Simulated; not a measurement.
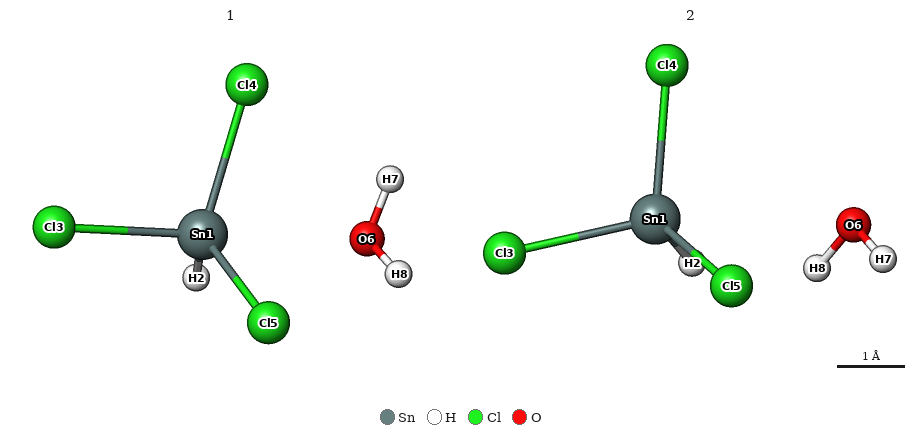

Two geometries of SnH3OCl3, drawn at one scale. One is the start of a relaxation, the other its converged end. The picture is a ball-and-stick view, seen at a tilt.

Theory: RKS BHLYP/def2-SVP. (no spin polarisation; force threshold 0.03 eV/Å; at most 50 steps)

Q: Which of the two is the end point?

A: Structure 1 is the relaxed one. The run was meant to prepare an end point of a later path (reaction) calculation, from a guessed geometry; whether the relaxed structure still is that end point isn't judged here. The largest moves after the best rigid fit, 1.38 Å, are those of H7 and H8. By element the largest moves are H 1.38 Å, Cl 0.69 Å, O 0.46 Å, Sn 0.35 Å. Some distances before and after: Sn1–O6 3.153 → 2.566 Å, Sn1–H2 1.725 → 1.683 Å, Sn1–Cl4 2.316 → 2.350 Å, Sn1–Cl3 2.330 → 2.350 Å. Among the angles between lasting bonds that change: H2–Sn1–Cl5 109.9° → 117.7°, Cl3–Sn1–Cl5 106.6° → 101.1°, Cl3–Sn1–Cl4 106.4° → 101.2°. Over 19 accepted moves (21 points after the start) the energy falls by 39.9 kJ/mol. The largest force component goes from 1.1 to 0.029 eV/Å. The line search rejected the trial steps at points 2, 20 of the run, counted from 0.

Timing: the BHLYP/def2-SVP relaxation behind this (8 atoms in its input) took 42 s on 2 threads of AMD EPYC 9R45 (Zen 5), with a peak memory of 0.31 GiB. Command: `dft run input.yaml --threads 2 --pin off --max-ram 3072MiB --backend cpu --events-out ev --progress --plain --runs-dir out`. The host was shared, so the time is rough. The program was a development build.
